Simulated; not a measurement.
# Metal on semiconductor: Si/AlP/CoSi2, part 2 of 5

Wanted: barrier heights, local density of states and T(E) for Si/AlP/CoSi2. The semiconductor is Si diamond(111), undoped, with its far face capped by hydrogen, and the metal is CoSi2 fluorite(111), with AlP zinc blende(111) between them (whole bilayers). After relaxation the nearest pair at the metal is Si–Al at 2.50 Å, along the normal. The common net has a side of 3.868 Å, which strains the semiconductor by +0.0 %, the layer between by -0.7 % and the metal by +2.1 %, against typed lattice constants near PBE's. The first steps treat the bulk crystals alone.

PBE DFT, plane waves, PAW files (the session's first sound run).

So far. Step 2 (Layer spacing of the electrode, 6 atoms, electrode Si …): Little changed from the start: no atom moved by 0.005 Å and no cell edge by 0.1 %.

## (4) Relaxing the interfaces

System of this step: Si/AlP/CoSi2. The cell holds 18 atoms: 9 Si, 3 P, 3 Al, 2 Co and 1 H. Cell: a = 3.868 Å, b = 3.868 Å, c = 38.712 Å, α = 90.0°, β = 90.0°, γ = 120.0°. Vacuum lies along c.

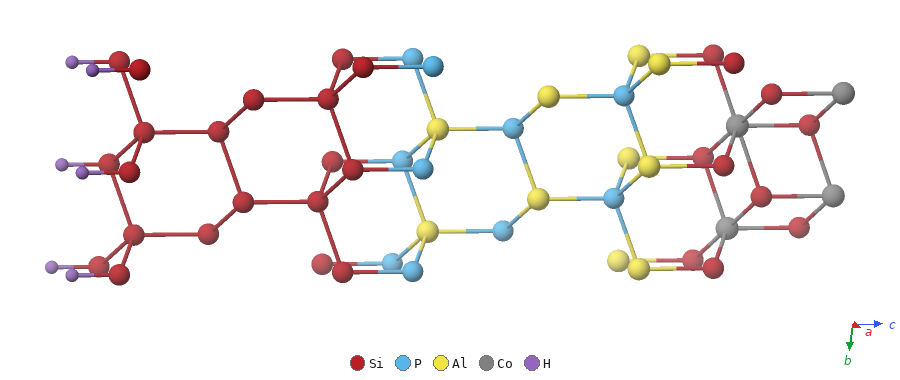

The cell of this step (silicon red, phosphorus blue, aluminium yellow, cobalt grey, hydrogen purple). 1×2×1 cells are drawn. Some periodic images of atoms are drawn too.

The bonds at the contact set its dipole, and with it the barrier heights, so the interface is relaxed first in a short slab. The dipole correction removes the field between the unlike outer faces.

input.yaml

```yaml
crystal:
  lattice:
    - [3.868, 0.0, 0.0]
    - [-1.934, 3.3497862618, 0.0]
    - [0.0, 0.0, 38.7120745271]
  atoms:
    - { symbol: Si, position: [0.0, 0.0, 0.2066538696] }
    - { symbol: Si, position: [0.33333333, 0.66666667, 0.227048243] }
    - { symbol: Si, position: [0.33333333, 0.66666667, 0.2882313631] }
    - { symbol: Si, position: [0.66666667, 0.33333333, 0.3086257365] }
    - { symbol: Si, position: [0.66666667, 0.33333333, 0.3698088567] }
    - { symbol: Si, position: [0.0, 0.0, 0.3902032301] }
    - { symbol: P, position: [0.0, 0.0, 0.4478079962] }
    - { symbol: Al, position: [0.33333333, 0.66666667, 0.4684559069] }
    - { symbol: P, position: [0.33333333, 0.66666667, 0.530399639] }
    - { symbol: Al, position: [0.66666667, 0.33333333, 0.5510475497] }
    - { symbol: P, position: [0.66666667, 0.33333333, 0.6129912817] }
    - { symbol: Al, position: [0.0, 0.0, 0.6336391924] }
    - { symbol: Si, position: [0.0, 0.0, 0.6948604013] }
    - { symbol: Co, position: [0.33333333, 0.66666667, 0.7145575471] }
    - { symbol: Si, position: [0.66666667, 0.33333333, 0.7342546929] }
    - { symbol: Si, position: [0.33333333, 0.66666667, 0.7736489846] }
    - { symbol: Co, position: [0.66666667, 0.33333333, 0.7933461304] }
    - { symbol: H, position: [0.0, 0.0, 0.167906269] }
kpoints:
  mp_grid: { grid: [8, 8, 1] }
scf:
  occupations: { method: fermi_dirac, width: 0.1 }
  max_iter: 150
hamiltonian:
  xc: pbe
efield:
  axis: 3
  dipole_correction: true
relax:
  f_tol: 0.04
  max_steps: 60
output:
  forces: true
```

Launch:

```sh
$ dft run input.yaml --threads 8 --pin off --max-ram 24576MiB --backend cpu --events-out ev --progress --plain --runs-dir out
```

Numbers of over 12 decimals in the logs are rounded to 6 here.

The program printed:

```text
[...]
Crystal: 18 atoms, lattice volume = 501.591 Å³
Basis set: ecut = 420 eV, 9921 PW (Γ), exchange–correlation on 54×54×540 points (8 copies of the dense FFT grid, shifted against one another)
Bands: 66, of which v1, the nominal top of the filled ones, is band 48 counted from 1 (47 counted from 0)
Symmetry: 6 space group operations
[...]
k-points: 10 of 64 (time reversal used)
[...]
SCF iter   1: F=—  HF=-19872.779723 eV  |F-HF|=—  |Δ(HF+E_count)|=         —  Δρ=4.87e-3  dr2=1.48e0  ethr=1.77e-3  p=-0.014 e·Å  D=-5.02e-3 V/Å  ΔV_dip=0.19 eV  dr2_dipole=7.37e-1  V_vac-E_F(+/−)=3.87/3.67 eV  ⟨swp⟩=11.9  Hψ=4058  notcnv=0  defer=7
efield: sawtooth ramp at fractional position 0.9306 (placed from the atoms, in the widest stretch of the axis that holds none; the zero of the levels goes with the place), width 0.1000; the density the first Hamiltonian is built on has a dipole p = -0.014 e·Å; the dipole correction subtracts the counter field D = -5.02e-3 V/Å, which shifts the + side's vacuum level by +0.19 eV against the − side's; the planar-averaged density in the ramp window peaks in size at 5.8e-5 e/Å³
[...]
SCF iter   2: F=—  HF=-19872.970047 eV  |F-HF|=—  |Δ(HF+E_count)|=   1.90e-1  Δρ=7.41e-3  dr2=4.49e0  ethr=1.56e-3  p=0.091 e·Å  D=3.29e-2 V/Å  ΔV_dip=-1.27 eV  dr2_dipole=6.78e-1  V_vac-E_F(+/−)=3.97/5.24 eV  ⟨swp⟩=4.5  Hψ=1170  notcnv=0  defer=21  recentre
[...]
SCF iter   7: F=-19872.740682 eV  HF=-19872.740613 eV  |F-HF|=6.87e-5  |Δ(HF+E_count)|=   9.74e-5  Δρ=5.72e-5  dr2=1.50e-5  ethr=4.21e-8  p=-0.005 e·Å  D=-1.88e-3 V/Å  ΔV_dip=0.07 eV  dr2_dipole=1.02e-7  V_vac-E_F(+/−)=3.94/3.86 eV  ⟨swp⟩=4.0  Hψ=2666  notcnv=0
WARN: efield: at this solve's end the planar-averaged density reaches 1.49e-5 e/Å³ inside the ramp window [0.9048, 0.0565] (bound 1e-5 e/Å³); by the running means of the window's planes the mean density over a ramp is at most 1.31e-5 e/Å³, which is held to the bound (the quickstart, § The vacuum guard, A window that rings); the window's nearer edge stands 4.31 Å from this solve's nearest atom along the axis. Its work [...]
SCF 1 converged in 7 iterations: F = -19872.740682 eV  dr2 = 1.50e-5
[...]
relax step   1: F+E_penalty+E_count = -19872.74068157 eV  Δ(F+E_penalty+E_count) = +0.000e0 eV  max|allowed force component| = 1.879e0 eV/Å  Δτ_max = 0.0000 Å  (7 SCF iters, dr2 threshold 4.00e-5 eV, accepted)
[...]
SCF iter   1: F=—  HF=-19873.065652 eV  |F-HF|=—  |Δ(HF+E_count)|=         —  Δρ=9.82e-3  dr2=7.99e-1  ethr=8.32e-4  p=-0.005 e·Å  D=-1.88e-3 V/Å  ΔV_dip=0.07 eV  dr2_dipole=1.83e-1  V_vac-E_F(+/−)=3.90/3.83 eV  ⟨swp⟩=1.8  Hψ=2573  notcnv=0  defer=18
efield: sawtooth ramp at fractional position 0.9306 (handed on by an earlier solve), width 0.1000; the density the first Hamiltonian is built on has a dipole p = -0.005 e·Å; the dipole correction subtracts the counter field D = -1.88e-3 V/Å, which shifts the + side's vacuum level by +0.07 eV against the − side's; the planar-averaged density in the ramp window peaks in size at 9.9e-6 e/Å³
[...]
SCF iter   2: F=—  HF=-19873.052501 eV  |F-HF|=—  |Δ(HF+E_count)|=   1.32e-2  Δρ=7.64e-3  dr2=3.83e-1  ethr=8.32e-4  p=-0.011 e·Å  D=-3.92e-3 V/Å  ΔV_dip=0.15 eV  dr2_dipole=4.27e-4  V_vac-E_F(+/−)=3.85/3.69 eV  ⟨swp⟩=3.7  Hψ=1216  notcnv=0  defer=18
[...]
SCF iter   8: F=-19873.012657 eV  HF=-19873.012664 eV  |F-HF|=6.36e-6  |Δ(HF+E_count)|=   3.37e-6  Δρ=5.19e-5  dr2=1.29e-5  ethr=2.58e-8  p=-0.004 e·Å  D=-1.37e-3 V/Å  ΔV_dip=0.05 eV  dr2_dipole=7.35e-7  V_vac-E_F(+/−)=3.99/3.93 eV  ⟨swp⟩=4.1  Hψ=2012  notcnv=0
SCF 2 converged in 8 iterations: F = -19873.012657 eV  dr2 = 1.29e-5
relax step   2: F+E_penalty+E_count = -19873.01265734 eV  Δ(F+E_penalty+E_count) = -2.720e-1 eV  max|allowed force component| = 7.919e-1 eV/Å  Δτ_max = 0.1014 Å  (8 SCF iters, dr2 threshold 1.00e-4 eV, accepted)
[...]
SCF iter   8: F=-19873.076226 eV  HF=-19873.076224 eV  |F-HF|=1.45e-6  |Δ(HF+E_count)|=   8.74e-6  Δρ=4.64e-5  dr2=1.09e-5  ethr=4.13e-8  p=-0.012 e·Å  D=-4.39e-3 V/Å  ΔV_dip=0.17 eV  dr2_dipole=2.47e-6  V_vac-E_F(+/−)=4.07/3.90 eV  ⟨swp⟩=4.8  Hψ=2084  notcnv=0
SCF 3 converged in 8 iterations: F = -19873.076226 eV  dr2 = 1.09e-5
relax step   3: F+E_penalty+E_count = -19873.07622574 eV  Δ(F+E_penalty+E_count) = -6.357e-2 eV  max|allowed force component| = 2.334e-1 eV/Å  Δτ_max = 0.1524 Å  (8 SCF iters, dr2 threshold 3.92e-5 eV, accepted)
[...]
relax step   4: F+E_penalty+E_count = -19873.08425026 eV  Δ(F+E_penalty+E_count) = -8.025e-3 eV  max|allowed force component| = 5.700e-2 eV/Å  Δτ_max = 0.0358 Å  (7 SCF iters, dr2 threshold 4.74e-6 eV, accepted)
SCF iter   1: F=—  HF=-19873.084809 eV  |F-HF|=—  |Δ(HF+E_count)|=         —  Δρ=5.84e-4  dr2=4.09e-3  ethr=4.39e-5  p=-0.011 e·Å  D=-3.93e-3 V/Å  ΔV_dip=0.15 eV  dr2_dipole=7.24e-4  V_vac-E_F(+/−)=4.08/3.93 eV  ⟨swp⟩=2.1  Hψ=1055  notcnv=0  defer=20
[...]
SCF iter   7: F=-19873.084574 eV  HF=-19873.084574 eV  |F-HF|=1.25e-7  |Δ(HF+E_count)|=   1.87e-6  Δρ=2.91e-6  dr2=5.66e-8  ethr=1.05e-10  p=-0.011 e·Å  D=-3.87e-3 V/Å  ΔV_dip=0.15 eV  dr2_dipole=6.31e-11  V_vac-E_F(+/−)=4.07/3.92 eV  ⟨swp⟩=5.0  Hψ=2322  notcnv=0
SCF 5 converged in 7 iterations: F = -19873.084574 eV  dr2 = 5.66e-8
relax step   5: F+E_penalty+E_count = -19873.08457420 eV  Δ(F+E_penalty+E_count) = -3.239e-4 eV  max|allowed force component| = 1.130e-2 eV/Å  Δτ_max = 0.0063 Å  (7 SCF iters, accepted)
SCF converged after 7 iterations
Free energy (F): -19873.084574 eV
[...]
Internal energy: -19872.967797 eV  (E = F + TS)
E sigma→0 (E₀):  -19873.026186 eV
Entropy (-TS):   -0.116777 eV (-6.488 meV/atom)
Fermi energy:    3.415013 eV
Dipole field:    D = -0.003873 V/Å  (p = -0.010736 e·Å, saw-weighted, corrected)
Work function:   Φ+ = 4.0743 eV   Φ− = 3.9243 eV
Levels:          The Fermi level and band energies are counted from a zero that moves with the ramp; work functions are not
[...]
--- Forces (eV/Å), atoms counted from 1 ---
  atom   1  Si     0.00000000     0.00000000     0.00398621
  atom   2  Si     0.00000000    -0.00000000    -0.00231945
  atom   3  Si     0.00000000     0.00000000     0.00013283
  atom   4  Si     0.00000000    -0.00000000    -0.00135608
  atom   5  Si     0.00000000     0.00000000     0.00213609
  atom   6  Si    -0.00000000    -0.00000000    -0.00479757
  atom   7  P      0.00000000     0.00000000     0.00188612
  atom   8  Al     0.00000000    -0.00000000    -0.00104554
  atom   9  P      0.00000000     0.00000000     0.00071450
  atom  10  Al     0.00000000    -0.00000000    -0.00105706
  atom  11  P      0.00000000     0.00000000     0.00223840
  atom  12  Al     0.00000000    -0.00000000    -0.00211937
  atom  13  Si     0.00000000    -0.00000000     0.00034885
  atom  14  Co     0.00000000    -0.00000000     0.00013522
  atom  15  Si    -0.00000000    -0.00000000     0.01129547
  atom  16  Si    -0.00000000     0.00000000    -0.00697350
  atom  17  Co     0.00000000     0.00000000    -0.00276873
  atom  18  H     -0.00000000    -0.00000000    -0.00055866
  max |Σ_I F_I| component: 1.22e-4 eV/Å
--- Relaxed structure (5 steps of the walk, 5 accepted, 0 SCFs on fresh bases) ---
  F+E_penalty+E_count = -19873.08457420 eV   max|allowed force component| = 1.130e-2 eV/Å
  atoms:
    - { symbol: Si, position: [3.3066648513941413e-19, 6.613329702788316e-19, 0.208200] }
    - { symbol: Si, position: [0.333333, 0.666667, 0.227758] }
    - { symbol: Si, position: [0.333333, 0.666667, 0.288821] }
    - { symbol: Si, position: [0.666667, 0.333333, 0.308768] }
    - { symbol: Si, position: [0.666667, 0.333333, 0.369825] }
    - { symbol: Si, position: [-2.0415821915004068e-19, -4.083164383000809e-19, 0.389249] }
    - { symbol: P, position: [1.1526331263552117e-19, 2.3052662527104093e-19, 0.448347] }
    - { symbol: Al, position: [0.333333, 0.666667, 0.469502] }
    - { symbol: P, position: [0.333333, 0.666667, 0.530375] }
    - { symbol: Al, position: [0.666667, 0.333333, 0.551840] }
    - { symbol: P, position: [0.666667, 0.333333, 0.612744] }
    - { symbol: Al, position: [0, 1.9025434886598554e-19, 0.634084] }
    - { symbol: Si, position: [8.390312877259536e-19, 1.678062575451904e-18, 0.698784] }
    - { symbol: Co, position: [0.333333, 0.666667, 0.713550] }
    - { symbol: Si, position: [0.666667, 0.333333, 0.731059] }
    - { symbol: Si, position: [0.333333, 0.666667, 0.773488] }
    - { symbol: Co, position: [0.666667, 0.333333, 0.787766] }
    - { symbol: H, position: [3.0410723271675563e-19, 6.082144654335157e-19, 0.169328] }
```

Elapsed: 18 s, on 8 threads of Arm Neoverse V2, shared host; peak memory 1.6 GiB; 2.2 min of CPU time.

Step by step:

| step | energy less that of the first step (eV) | largest force component (eV/Å) |
| --- | --- | --- |
| 1 | 0.0000 | 1.8794 |
| 2 | -0.2720 | 0.7919 |
| 3 | -0.3355 | 0.2334 |
| 4 | -0.3436 | 0.0570 |
| 5 | -0.3439 | 0.0113 |

The run keeps the 6 symmetry operations that it works with, so distortions that break them were not tested.

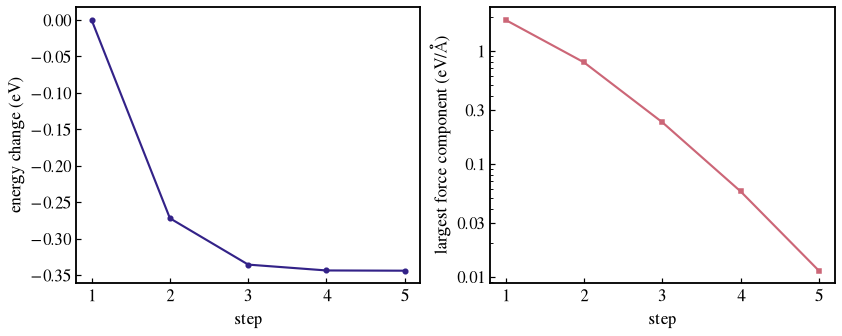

Energy and largest force along the relaxation.

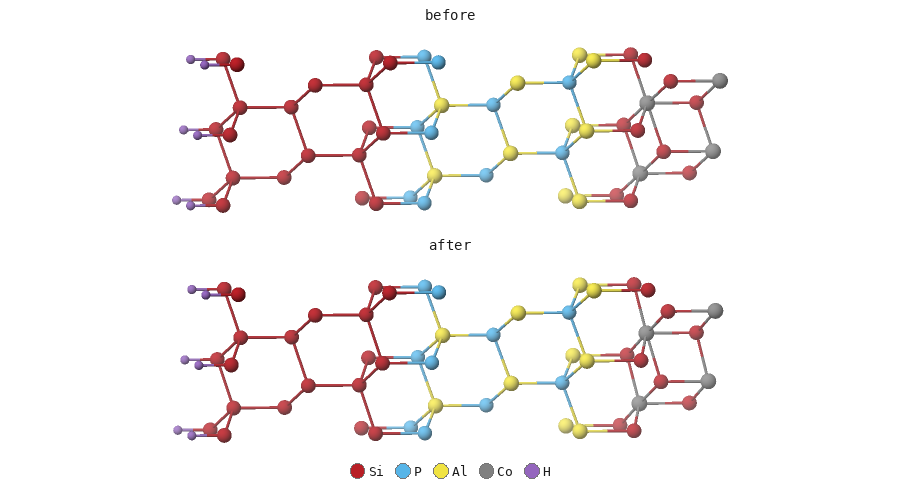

The structure before and after the relaxation, drawn at the same scale.

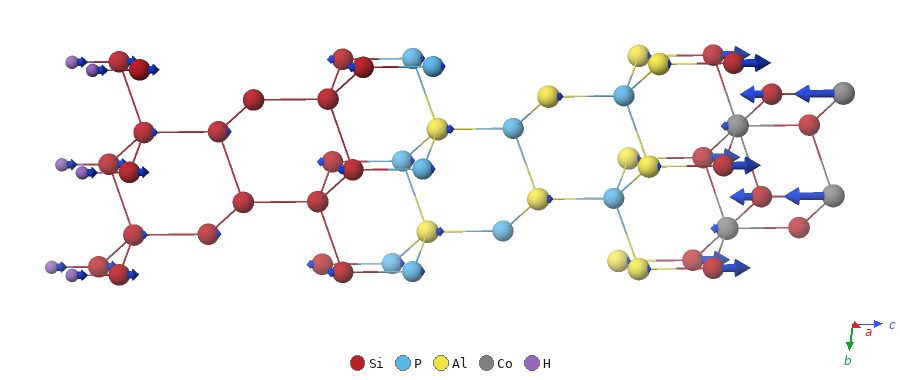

Displacements in the relaxation, exaggerated; the longest in the cell stands for 0.22 Å. 1×2×1 cells are drawn. Some periodic images of atoms are drawn too.

The atoms that moved most (Å):

| atom | dx | dy | dz | length |
| --- | --- | --- | --- | --- |
| Co17 | 0.000 | 0.000 | -0.216 | 0.216 |
| Si13 | 0.000 | 0.000 | 0.152 | 0.152 |
| Si15 | 0.000 | 0.000 | -0.124 | 0.124 |
| Si1 | 0.000 | 0.000 | 0.060 | 0.060 |
| H18 | 0.000 | 0.000 | 0.055 | 0.055 |
| Al8 | 0.000 | 0.000 | 0.040 | 0.040 |
| Co14 | 0.000 | 0.000 | -0.039 | 0.039 |
| Si6 | 0.000 | 0.000 | -0.037 | 0.037 |

Final coordinates:

```cif
data_structure
_symmetry_space_group_name_H-M 'P 1'
_symmetry_Int_Tables_number 1
_cell_length_a 3.8680
_cell_length_b 3.8680
_cell_length_c 38.7121
_cell_angle_alpha 90.000
_cell_angle_beta 90.000
_cell_angle_gamma 120.000
_cell_volume 501.59
loop_
_atom_site_label
_atom_site_type_symbol
_atom_site_fract_x
_atom_site_fract_y
_atom_site_fract_z
_atom_site_occupancy
Si1 Si 0.00000 0.00000 0.20820 1
Si2 Si 0.33333 0.66667 0.22776 1
Si3 Si 0.33333 0.66667 0.28882 1
Si4 Si 0.66667 0.33333 0.30877 1
Si5 Si 0.66667 0.33333 0.36982 1
Si6 Si 0.00000 0.00000 0.38925 1
P7 P 0.00000 0.00000 0.44835 1
Al8 Al 0.33333 0.66667 0.46950 1
P9 P 0.33333 0.66667 0.53037 1
Al10 Al 0.66667 0.33333 0.55184 1
P11 P 0.66667 0.33333 0.61274 1
Al12 Al 0.00000 0.00000 0.63408 1
Si13 Si 0.00000 0.00000 0.69878 1
Co14 Co 0.33333 0.66667 0.71355 1
Si15 Si 0.66667 0.33333 0.73106 1
Si16 Si 0.33333 0.66667 0.77349 1
Co17 Co 0.66667 0.33333 0.78777 1
H18 H 0.00000 0.00000 0.16933 1
```

Numbers from this step:

```yaml
free_energy: -19873.0846 eV
fermi_energy: 3.415 eV
```

The largest force component on a free atom ends at 0.011 eV/Å. At one or more of this run's solves the program warned of density in the dipole ramp over its bound, where dipole, forces and levels can be off.

(Continued in part 3 of 5.)

[Logs are printed without paths, hosts, clocks, repeated set-up lines and the standing remarks that a program may print on its own settings, such as how far it seeks lower states.]

[Hosts, paths, dates, database ids (printed as entryN), source tags and the programs' standing remarks are cut or masked in the printed files.]
